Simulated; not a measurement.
**Si16O: nudged elastic band (part 1 of 3)**

The run: nudged elastic band of Si16O (defect cell, 17 atoms in the cell). Method and program: DFT r2SCAN-D3(BJ), scalar-relativistic, plane waves, PAW, PAW set soft_1, spin-polarised.

The run did not end well. One setting was made poor on purpose. It belongs to a series of runs on one base structure; here: band between the two ends. Figures and captions count atoms from 1; the log counts them from 0 in places.

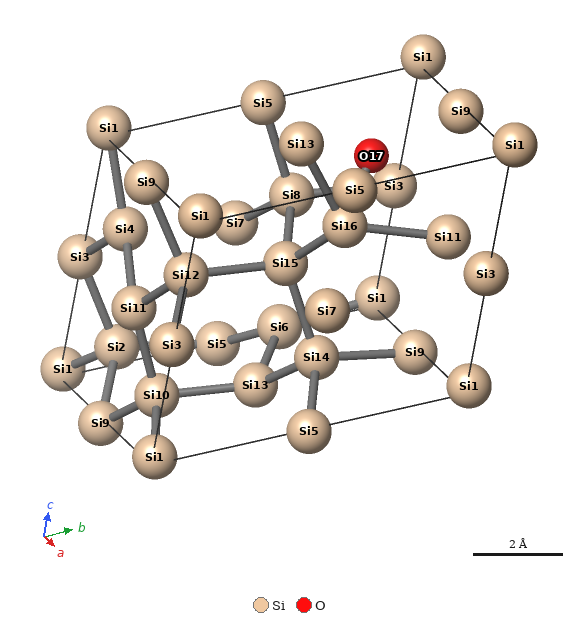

Figure 1. The starting structure (ball-and-stick view of the cell of the calculation, seen slightly off an axis; atoms are numbered from 1 in the order of the input). An atom can appear more than once, as a periodic image.

The input:
```yaml
crystal:
  lattice:
    - [0.0, 5.43, 5.43]
    - [5.43, 0.0, 5.43]
    - [5.43, 5.43, 0.0]
  atoms:
    - { symbol: Si, position: [-0.02905163, 0.0176978, 0.01802058] }
    - { symbol: Si, position: [0.11618913, 0.12985373, 0.13022175] }
    - { symbol: Si, position: [0.0031748, -0.00817098, 0.50331018] }
    - { symbol: Si, position: [0.14739071, 0.07253886, 0.64746356] }
    - { symbol: Si, position: [0.00316739, 0.50292737, -0.00764678] }
    - { symbol: Si, position: [0.14758184, 0.64714303, 0.07273085] }
    - { symbol: Si, position: [-0.0083184, 0.49162969, 0.49228038] }
    - { symbol: Si, position: [0.1156396, 0.61551097, 0.61606731] }
    - { symbol: Si, position: [0.49029426, -0.01002565, -0.00976793] }
    - { symbol: Si, position: [0.61480568, 0.11417926, 0.11477024] }
    - { symbol: Si, position: [0.51795626, 0.01762124, 0.47090953] }
    - { symbol: Si, position: [0.63009596, 0.12981446, 0.61614337] }
    - { symbol: Si, position: [0.51808533, 0.47036175, 0.01798884] }
    - { symbol: Si, position: [0.63006814, 0.61586543, 0.13011831] }
    - { symbol: Si, position: [0.49196465, 0.50289745, 0.50323513] }
    - { symbol: Si, position: [0.57278168, 0.64697572, 0.6474319] }
    - { symbol: O, position: [0.29249168, 0.79200716, 0.79233206] }
magnetization:
  spin_polarized: true
basis:
  ecutwfc: 500.0
kpoints:
  mp_grid: { grid: [2, 2, 2] }
hamiltonian:
  xc: r2scan
  dispersion: d3bj
  pseudopotentials: { kind: paw, paw: { folder: soft_1 } }
scf:
  occupations: { method: gaussian, width: 0.05 }
  lower_state_search: "off"
  max_iter: 79
neb:
  images: 3
  f_tol: 0.05
  max_iterations: 19
  order_check: false
  spring: 100.0
  optimiser: fire
  final_atoms:
    - { symbol: Si, position: [-0.0049386, 0.00923129, -0.00519699] }
    - { symbol: Si, position: [0.10722624, 0.15450137, 0.10699396] }
    - { symbol: Si, position: [0.05230586, -0.02246437, 0.47774202] }
    - { symbol: Si, position: [0.13322427, 0.12171688, 0.62176417] }
    - { symbol: Si, position: [0.01090425, 0.51047456, 0.01102491] }
    - { symbol: Si, position: [0.13519287, 0.63517179, 0.13534466] }
    - { symbol: Si, position: [-0.00484432, 0.49472234, 0.50942922] }
    - { symbol: Si, position: [0.10720689, 0.60667263, 0.65500675] }
    - { symbol: Si, position: [0.47783082, -0.02262867, 0.05222315] }
    - { symbol: Si, position: [0.62203814, 0.12181261, 0.13260914] }
    - { symbol: Si, position: [0.50958522, 0.00901313, 0.50895729] }
    - { symbol: Si, position: [0.63324902, 0.13264743, 0.63327888] }
    - { symbol: Si, position: [0.50925494, 0.49485068, -0.00498031] }
    - { symbol: Si, position: [0.6549081, 0.60669052, 0.10704079] }
    - { symbol: Si, position: [0.47786812, 0.55217732, 0.47767683] }
    - { symbol: Si, position: [0.62215975, 0.63266077, 0.62197709] }
    - { symbol: O, position: [0.33284828, 0.83226782, 0.33276353] }
```

Launched with:
```bash
dft run input.yaml --threads 4 --pin off --max-ram 10240MiB --backend cpu --events-out ev --progress --plain --runs-dir out
```

Log:
```
Warning: neb: disabling space-group detection — the band's intermediate images generally break the endpoint symmetry, so no spatial operation reduces the k-mesh or symmetrises the density, except that a semilocal band can use its path's symmetry ahead of convergence; time reversal is kept, so that k and −k are solved as one point where they differ and the mesh holds both, and exact exchange and, on two spinor components, a DFT+U term hold to it where the run has them: on two components no moment then forms, and a state that bears one, which a typed moment (crystal.atoms[].spin; refused beside efield: under a hybrid functional) reaches, can lie lower, under hf by electronvolts; crystal.symmetry.detect: false (a key that needs symmetry detection or time reversal refuses this as the deck is read) with time_reversal: false beside it drops time reversal too
Warning: the engine holds no damping parameters fitted to this dispersion correction and functional, so the run takes those fitted to r2scan beside the three-body term, which d3bj leaves out (hamiltonian.dispersion, under Limitations)
Engine: dft, aarch64-unknown-linux-gnu
Pseudopotentials: kind: paw
Pseudopotential: Si, paw, valence charge 4, recommended cutoff 500 eV (meta_gga), [file]
Pseudopotential: O, paw, valence charge 6, recommended cutoff 500 eV (meta_gga), [file]
Functional definition: r2SCAN
  parameter k0 = 0.174
  parameter k1 = 0.065
  parameter a1 = 4.9479
  exchange = r2scan_x(k0 = k0, k1 = k1, a1 = a1)
  correlation = r2scan_c
parallel-image band execution: 3 concurrent image workers
NEB image 0
Crystal: 17 atoms, lattice volume = 320.206 Å³
Basis set: ecut = 500 eV, 8099 PW (Γ), exchange–correlation on 240×240×240 points (64 copies of the dense FFT grid, shifted against one another)
Bands: 52, of which v1, the nominal top of the filled ones, is band 35 counted from 1 (34 counted from 0)
Symmetry: 1 space group operations
k-points: 8
Non-local potential: Si, projectors of the file, l = 0: 2, l = 1: 2, l = 2: 1
Non-local potential: O, projectors of the file, l = 0: 2, l = 1: 2, l = 2: 1
PAW form: soft (Blöchl's): semilocal exchange-correlation on the pseudo side does not see the compensation charge
PAW frozen core: Si, regenerated for the run's functional (the file was generated under x = pbe(κ = 0.804, μ = 0.2195149727645171), c = pbe(β = 0.06672455060314922))
PAW frozen core: O, regenerated for the run's functional (the file was generated under x = pbe(κ = 0.804, μ = 0.2195149727645171), c = pbe(β = 0.06672455060314922))
PAW one-centre angular grid: Si, 302 points (default); XC on 160 Gauss nodes
PAW one-centre angular grid: O, 302 points (default); XC on 160 Gauss nodes
Initial density: superposition of atomic densities (chi_scale 0.1, normalization cell, long waves kept (reshape's long-wave potential 0.48 eV rms))
Initial wavefunctions: pseudopotential atomic-orbital guess
Functional: x = r2scan, c = r2scan; τ floored in thin density (d = 2e-4 eV/Å³)
SCF iter   1: F=-10770.099064 eV  HF=-10796.084705 eV  |F-HF|=2.60e1  |Δ(HF+E_count)|=         —  Δρ=3.94e-2 (↑3.94e-2 ↓3.94e-2)  dr2=3.30e1  dr2_τ=1.23e-1  dr2_m=0.00e0  M=0.000 μB ∫|m|=0.000 μB  β_m=0.30  ethr=3.10e-3  ⟨swp⟩=11.0  Hψ=2643  notcnv=0  defer=6
preconditioner: auto → Resta (q_TF=auto, 2.118 Å⁻¹)  ε∞=5.1  [insulator: Δε(μ)=0.297 eV  Ē_g=8.401 eV  σ=0.050 eV  W_gap=1.00  n_scr=58 (ndim 8)  ℏωp=17.1 eV  f_vac=0.000  D(μ)=0.00/eV (n_scr^D=0)  ε∞_Penn≈5.1]
spin=Collinear: Resta preconditioning applied to the charge; magnetization (m = ρ↑ − ρ↓) channel mixes plain (no charge-response kernel on spin).
SCF iter   2: F=-10790.961543 eV  HF=-10792.283671 eV  |F-HF|=1.32e0  |Δ(HF+E_count)|=    3.80e0  Δρ=1.93e-2 (↑1.93e-2 ↓1.93e-2)  dr2=5.35e0  dr2_τ=1.01e-1  dr2_m=0.00e0  M=0.000 μB ∫|m|=0.000 μB  β_m=0.35  ethr=3.10e-3  ⟨swp⟩=5.2  Hψ=1251  notcnv=0  defer=70
SCF iter   3: F=-10791.722441 eV  HF=-10792.105251 eV  |F-HF|=3.83e-1  |Δ(HF+E_count)|=   1.78e-1  Δρ=1.26e-2 (↑1.26e-2 ↓1.26e-2)  dr2=2.23e0  dr2_τ=7.64e-3  dr2_m=0.00e0  M=0.000 μB ∫|m|=0.000 μB  β_m=0.55  ethr=3.10e-3  ⟨swp⟩=2.1  Hψ=859  notcnv=0  defer=70
SCF iter   4: F=-10792.096189 eV  HF=-10792.098921 eV  |F-HF|=2.73e-3  |Δ(HF+E_count)|=   6.33e-3  Δρ=1.85e-3 (↑1.85e-3 ↓1.85e-3)  dr2=6.05e-2  dr2_τ=1.46e-4  dr2_m=0.00e0  M=0.000 μB ∫|m|=0.000 μB  β_m=0.73  ethr=3.10e-3  ⟨swp⟩=3.9  Hψ=752  notcnv=0  defer=70
SCF iter   5: F=-10792.106602 eV  HF=-10792.106899 eV  |F-HF|=2.97e-4  |Δ(HF+E_count)|=   7.98e-3  Δρ=4.56e-4 (↑4.56e-4 ↓4.56e-4)  dr2=3.63e-3  dr2_τ=1.47e-5  dr2_m=0.00e0  M=0.000 μB ∫|m|=0.000 μB  β_m=0.86  ethr=8.64e-5  ⟨swp⟩=2.8  Hψ=823  notcnv=0  defer=70
SCF iter   6: F=-10792.107671 eV  HF=-10792.107692 eV  |F-HF|=2.04e-5  |Δ(HF+E_count)|=   7.92e-4  Δρ=1.13e-4 (↑1.13e-4 ↓1.13e-4)  dr2=1.80e-4  dr2_τ=1.38e-6  dr2_m=0.00e0  M=0.000 μB ∫|m|=0.000 μB  β_m=0.93  ethr=5.18e-6  ⟨swp⟩=2.8  Hψ=684  notcnv=0  defer=70
SCF iter   7: F=-10792.107734 eV  HF=-10792.107734 eV  |F-HF|=6.97e-7  |Δ(HF+E_count)|=   4.25e-5  Δρ=1.92e-5 (↑1.92e-5 ↓1.92e-5)  dr2=5.99e-6  dr2_τ=4.54e-8  dr2_m=0.00e0  M=0.000 μB ∫|m|=0.000 μB  β_m=0.95  ethr=2.57e-7  ⟨swp⟩=2.0  Hψ=661  notcnv=0  defer=70
SCF iter   8: F=-10792.107856 eV  HF=-10792.107856 eV  |F-HF|=1.27e-7  |Δ(HF+E_count)|=   1.22e-4  Δρ=4.41e-6 (↑4.41e-6 ↓4.41e-6)  dr2=3.93e-7  dr2_τ=2.72e-9  dr2_m=0.00e0  M=0.000 μB ∫|m|=0.000 μB  β_m=0.98  ethr=8.56e-9  ⟨swp⟩=2.0  Hψ=562  notcnv=0  defer=70
SCF iter   9: F=-10792.107856 eV  HF=-10792.107856 eV  |F-HF|=2.64e-8  |Δ(HF+E_count)|=   5.45e-8  Δρ=1.55e-6 (↑1.55e-6 ↓1.55e-6)  dr2=4.04e-8  dr2_τ=3.87e-10  dr2_m=0.00e0  M=0.000 μB ∫|m|=0.000 μB  ethr=1.43e-10  ⟨swp⟩=4.1  Hψ=1254  notcnv=0
WARN: dispersion: an atom stands within reach of a switch of its C6 between two reference coordination numbers of its element: through that C6 alone, e_disp changes by 0.025 eV or more while the distances to its neighbours run over a stretch of 0.05 Å that contains this geometry (sites counted from 0 in the run's list of atoms or, in a supercell that it derives, in that cell's: here a list of 17) — site 6 (Si): coordination number 3.225 (about 2.98 to 3.47 with every neighbour 0.05 Å farther or nearer), switch near 3.404 between the references 2.941 (weight 0.79) and 3.868 (weight 0.21), e_disp changing by some 0.03 eV. This is how the published method behaves, and the energy and the forces stay consistent. Where you compare this geometry's total energy with another's, compare their components.e_disp too, and, where the geometries are yours to choose, keep both on one side of the switch, which a site's coordination number tells: a relaxation that ends in reach of it can search the other side under relax.adjacent_minimum: search, except where no move that the cell, the constraints and the symmetry allow carries the atom there
SCF 1 converged in 9 iterations: F = -10792.107856 eV  dr2 = 4.04e-8
  greatest PAW one-centre occupation: 0.882 electrons in one spin orbital (limit 2), on the O atom at site 16 (counted from 0), in its partial waves of l = 0
NSCF: frozen V_eff on 8 k-points
NEB image 4
SCF iter   1: F=-10770.061312 eV  HF=-10796.090731 eV  |F-HF|=2.60e1  |Δ(HF+E_count)|=         —  Δρ=3.94e-2 (↑3.94e-2 ↓3.94e-2)  dr2=3.31e1  dr2_τ=1.23e-1  dr2_m=0.00e0  M=0.000 μB ∫|m|=0.000 μB  β_m=0.30  ethr=3.10e-3  ⟨swp⟩=10.9  Hψ=2646  notcnv=0  defer=3
preconditioner: auto → Resta (q_TF=auto, 2.118 Å⁻¹)  ε∞=5.2  [insulator: Δε(μ)=0.297 eV  Ē_g=8.400 eV  σ=0.050 eV  W_gap=1.00  n_scr=58 (ndim 8)  ℏωp=17.1 eV  f_vac=0.000  D(μ)=0.00/eV (n_scr^D=0)  ε∞_Penn≈5.2]
spin=Collinear: Resta preconditioning applied to the charge; magnetization (m = ρ↑ − ρ↓) channel mixes plain (no charge-response kernel on spin).
SCF iter   2: F=-10790.959786 eV  HF=-10792.285039 eV  |F-HF|=1.33e0  |Δ(HF+E_count)|=    3.81e0  Δρ=1.93e-2 (↑1.93e-2 ↓1.93e-2)  dr2=5.35e0  dr2_τ=1.01e-1  dr2_m=0.00e0  M=0.000 μB ∫|m|=0.000 μB  β_m=0.35  ethr=3.10e-3  ⟨swp⟩=5.2  Hψ=1251  notcnv=0  defer=70
SCF iter   3: F=-10791.721769 eV  HF=-10792.105523 eV  |F-HF|=3.84e-1  |Δ(HF+E_count)|=   1.80e-1  Δρ=1.26e-2 (↑1.26e-2 ↓1.26e-2)  dr2=2.23e0  dr2_τ=7.63e-3  dr2_m=0.00e0  M=0.000 μB ∫|m|=0.000 μB  β_m=0.55  ethr=3.10e-3  ⟨swp⟩=2.0  Hψ=858  notcnv=0  defer=70
SCF iter   4: F=-10792.096036 eV  HF=-10792.098880 eV  |F-HF|=2.84e-3  |Δ(HF+E_count)|=   6.64e-3  Δρ=1.86e-3 (↑1.86e-3 ↓1.86e-3)  dr2=6.08e-2  dr2_τ=1.46e-4  dr2_m=0.00e0  M=0.000 μB ∫|m|=0.000 μB  β_m=0.73  ethr=3.10e-3  ⟨swp⟩=4.0  Hψ=778  notcnv=0  defer=70
SCF iter   5: F=-10792.106639 eV  HF=-10792.106903 eV  |F-HF|=2.64e-4  |Δ(HF+E_count)|=   8.02e-3  Δρ=4.54e-4 (↑4.54e-4 ↓4.54e-4)  dr2=3.55e-3  dr2_τ=1.46e-5  dr2_m=0.00e0  M=0.000 μB ∫|m|=0.000 μB  β_m=0.86  ethr=8.69e-5  ⟨swp⟩=2.9  Hψ=837  notcnv=0  defer=70
SCF iter   6: F=-10792.107682 eV  HF=-10792.107696 eV  |F-HF|=1.30e-5  |Δ(HF+E_count)|=   7.93e-4  Δρ=1.10e-4 (↑1.10e-4 ↓1.10e-4)  dr2=1.66e-4  dr2_τ=1.28e-6  dr2_m=0.00e0  M=0.000 μB ∫|m|=0.000 μB  β_m=0.93  ethr=5.07e-6  ⟨swp⟩=2.9  Hψ=691  notcnv=0  defer=70
SCF iter   7: F=-10792.107742 eV  HF=-10792.107742 eV  |F-HF|=6.90e-7  |Δ(HF+E_count)|=   4.70e-5  Δρ=1.86e-5 (↑1.86e-5 ↓1.86e-5)  dr2=5.50e-6  dr2_τ=4.51e-8  dr2_m=0.00e0  M=0.000 μB ∫|m|=0.000 μB  β_m=0.95  ethr=2.37e-7  ⟨swp⟩=2.0  Hψ=659  notcnv=0  defer=70
SCF iter   8: F=-10792.107867 eV  HF=-10792.107867 eV  |F-HF|=1.52e-7  |Δ(HF+E_count)|=   1.24e-4  Δρ=4.31e-6 (↑4.31e-6 ↓4.31e-6)  dr2=3.97e-7  dr2_τ=2.74e-9  dr2_m=0.00e0  M=0.000 μB ∫|m|=0.000 μB  β_m=0.98  ethr=7.85e-9  ⟨swp⟩=2.0  Hψ=562  notcnv=0  defer=70
SCF iter   9: F=-10792.107867 eV  HF=-10792.107867 eV  |F-HF|=2.46e-8  |Δ(HF+E_count)|=   4.18e-8  Δρ=1.48e-6 (↑1.48e-6 ↓1.48e-6)  dr2=3.78e-8  dr2_τ=3.55e-10  dr2_m=0.00e0  M=0.000 μB ∫|m|=0.000 μB  ethr=1.43e-10  ⟨swp⟩=4.1  Hψ=1254  notcnv=0
WARN: dispersion: an atom stands within reach of a switch of its C6 between two reference coordination numbers of its element: through that C6 alone, e_disp changes by 0.025 eV or more while the distances to its neighbours run over a stretch of 0.05 Å that contains this geometry (sites counted from 0 in the run's list of atoms or, in a supercell that it derives, in that cell's: here a list of 17) — site 11 (Si): coordination number 3.226 (about 2.98 to 3.47 with every neighbour 0.05 Å farther or nearer), switch near 3.404 between the references 2.941 (weight 0.79) and 3.868 (weight 0.21), e_disp changing by some 0.03 eV. This is how the published method behaves, and the energy and the forces stay consistent. Where you compare this geometry's total energy with another's, compare their components.e_disp too, and, where the geometries are yours to choose, keep both on one side of the switch, which a site's coordination number tells: a relaxation that ends in reach of it can search the other side under relax.adjacent_minimum: search, except where no move that the cell, the constraints and the symmetry allow carries the atom there
SCF 2 converged in 9 iterations: F = -10792.107867 eV  dr2 = 3.78e-8
NSCF: frozen V_eff on 8 k-points
[...]
NEB end point (image 0): max|allowed force component| = 1.227e-2 eV/Å (the criterion of neb.relax_end_points is 1.000e-2)
NEB end point (image 4): max|allowed force component| = 1.351e-2 eV/Å (the criterion of neb.relax_end_points is 1.000e-2)
NEB image 1
preconditioner: auto → Kerker (q_TF=auto, 2.118 Å⁻¹)  [metal: Δε(μ)=0.018 eV  Ē_g=8.377 eV  σ=0.050 eV  W_gap=0.20  n_scr=58 (ndim 8)  ℏωp=17.1 eV  f_vac=0.000  D(μ)=8.73/eV (n_scr^D=58)]
spin=Collinear: Kerker preconditioning applied to the charge; magnetization (m = ρ↑ − ρ↓) channel mixes plain (no charge-response kernel on spin).
preconditioner: auto → Resta (q_TF=auto, 2.118 Å⁻¹)  ε∞=5.1  [insulator: Δε(μ)=0.197 eV  Ē_g=8.464 eV  σ=0.050 eV  W_gap=0.99  n_scr=58 (ndim 8)  ℏωp=17.1 eV  f_vac=0.000  D(μ)=0.13/eV (n_scr^D=0)  ε∞_Penn≈5.1]
spin=Collinear: Resta preconditioning applied to the charge; magnetization (m = ρ↑ − ρ↓) channel mixes plain (no charge-response kernel on spin).
  greatest PAW one-centre occupation: 0.883 electrons in one spin orbital (limit 2), on the O atom at site 16 (counted from 0), in its partial waves of l = 0
NEB image 2
preconditioner: auto → Resta (q_TF=auto, 2.118 Å⁻¹)  ε∞=5.0  [insulator: Δε(μ)=0.092 eV  Ē_g=8.722 eV  σ=0.050 eV  W_gap=0.53  n_scr=58 (ndim 8)  ℏωp=17.4 eV  f_vac=0.000  D(μ)=7.45/eV (n_scr^D=58)  ε∞_Penn≈5.0]
spin=Collinear: Resta preconditioning applied to the charge; magnetization (m = ρ↑ − ρ↓) channel mixes plain (no charge-response kernel on spin).
  greatest PAW one-centre occupation: 0.890 electrons in one spin orbital (limit 2), on the O atom at site 16 (counted from 0), in its partial waves of l = 0
NEB image 3
preconditioner: auto → Kerker (q_TF=auto, 2.118 Å⁻¹)  [metal: Δε(μ)=0.021 eV  Ē_g=8.376 eV  σ=0.050 eV  W_gap=0.24  n_scr=58 (ndim 8)  ℏωp=17.1 eV  f_vac=0.000  D(μ)=8.80/eV (n_scr^D=58)]
spin=Collinear: Kerker preconditioning applied to the charge; magnetization (m = ρ↑ − ρ↓) channel mixes plain (no charge-response kernel on spin).
preconditioner: auto → Resta (q_TF=auto, 2.118 Å⁻¹)  ε∞=5.1  [insulator: Δε(μ)=0.198 eV  Ē_g=8.464 eV  σ=0.050 eV  W_gap=0.99  n_scr=58 (ndim 8)  ℏωp=17.1 eV  f_vac=0.000  D(μ)=0.12/eV (n_scr^D=0)  ε∞_Penn≈5.1]
spin=Collinear: Resta preconditioning applied to the charge; magnetization (m = ρ↑ − ρ↓) channel mixes plain (no charge-response kernel on spin).
NEB iter   1: max|band force component| = 1.196e0 eV/Å  barrier→ = 1.2064 eV  barrier← = 1.2064 eV  Δτ_max = 0.0257 Å  (47 SCF iters)
  M     (μB):  +0.0000  +0.0000  +0.0000  +0.0000  +0.0000
  M_abs (μB):   0.0000   0.0000   0.0000   0.0000   0.0000
NEB image 1
Initial density: handed on by an earlier stage of this run
Initial wavefunctions: those handed on with the density
preconditioner: auto → Resta (q_TF=auto, 2.118 Å⁻¹)  ε∞=5.1  [insulator: Δε(μ)=0.067 eV  Ē_g=8.437 eV  σ=0.050 eV  W_gap=0.64  n_scr=58 (ndim 8)  ℏωp=17.1 eV  f_vac=0.000  D(μ)=5.17/eV (n_scr^D=26)  ε∞_Penn≈5.1]
spin=Collinear: Resta preconditioning applied to the charge; magnetization (m = ρ↑ − ρ↓) channel mixes plain (no charge-response kernel on spin).
preconditioner: auto → Kerker (q_TF=auto, 2.118 Å⁻¹)  [metal: Δε(μ)=0.044 eV  Ē_g=8.440 eV  σ=0.050 eV  W_gap=0.45  n_scr=58 (ndim 8)  ℏωp=17.1 eV  f_vac=0.000  D(μ)=6.55/eV (n_scr^D=50)]
spin=Collinear: Kerker preconditioning applied to the charge; magnetization (m = ρ↑ − ρ↓) channel mixes plain (no charge-response kernel on spin).
NEB image 2
preconditioner: auto → Resta (q_TF=auto, 2.118 Å⁻¹)  ε∞=5.1  [insulator: Δε(μ)=0.243 eV  Ē_g=8.463 eV  σ=0.050 eV  W_gap=0.55  n_scr=58 (ndim 8)  ℏωp=17.1 eV  f_vac=0.000  D(μ)=7.23/eV (n_scr^D=58)  ε∞_Penn≈5.1]
spin=Collinear: Resta preconditioning applied to the charge; magnetization (m = ρ↑ − ρ↓) channel mixes plain (no charge-response kernel on spin).
```

Run time: the r2SCAN-D3(BJ) path search behind this (17 atoms in its input) lasted 11 min of wall time on 4 threads of Arm Neoverse V2, with a peak memory of 3.8 GiB. The host was shared with other jobs. The program was a development build.
